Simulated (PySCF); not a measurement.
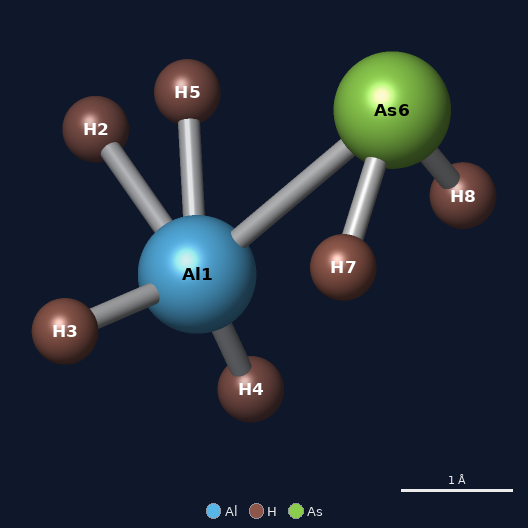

Source: calculation with PySCF.

The view is orthographic, and the bar gives the scale. Geometry: start.

Give an XYZ file in the frame of the picture: x to the right, y up, z towards the viewer, origin at the mean of the atomic positions.

```xyz
8
AlAsH6
Al  -0.47  -0.46  -0.02
H   -1.38   0.85  -1.14
H   -1.66  -0.97   0.83
H    0.01  -1.49  -1.08
H   -0.56   1.18  -0.57
As   1.29   1.02   0.86
H    0.85  -0.39   1.40
H    1.92   0.25  -0.29
```

Timing: a run of the PBE0-D4/def2-SVP calculation behind this (8 atoms in its input) took 71 s of wall time on 4 threads of Intel Xeon Platinum 8175M. The host was shared with other jobs, which can slow a run.
